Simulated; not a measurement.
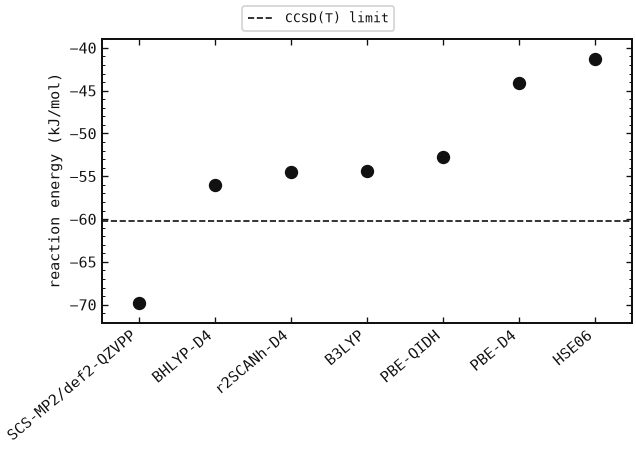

Electronic reaction energy of SiSbH₃F₂ ([F][Sb]([F])[SiH3]) + CH₄O (CO) → CH₃F₂OSb (C[O][Sb]([F])[F]) + SiH₄ ([SiH4]) (SMILES in brackets) at several levels (functionals in def2-TZVPP unless a basis is named), isolated molecules at PBE0-D4 triple-zeta geometries, minima by their frequencies, no zero-point or thermal terms. The line is frozen-core CCSD(T) at the basis limit (MP2 extrapolated from triple and quadruple zeta, plus CCSD(T) less MP2 in a smaller set). PBE-QIDH holds a correlation term that converges slowly with the basis, so part of the distance to the limit is basis error. No dispersion term is added to B3LYP, PBE-QIDH and HSE06. The distance of SCS-MP2/def2-QZVPP to the limit includes basis error. Core potentials past Kr.

Q: What range do the values span, the line included?

A: From −69.8 kJ/mol (SCS-MP2/def2-QZVPP) to −41.3 kJ/mol (HSE06).

Q: What do zero-point energy and temperature add?

A: Zero-point change −7.4 kJ/mol; at 298.15 K and 1 bar the CCSD(T) limit plus thermal terms gives an enthalpy of reaction of −68.0 and a free energy of −59.5 kJ/mol (harmonic PBE0-D4 modes, ideal gas).

Note: outer-core shells are correlated without core-valence functions, which makes the correlated values less sure; spin-orbit coupling is left out, and with Sb it can shift these values; one conformer of each flexible molecule.
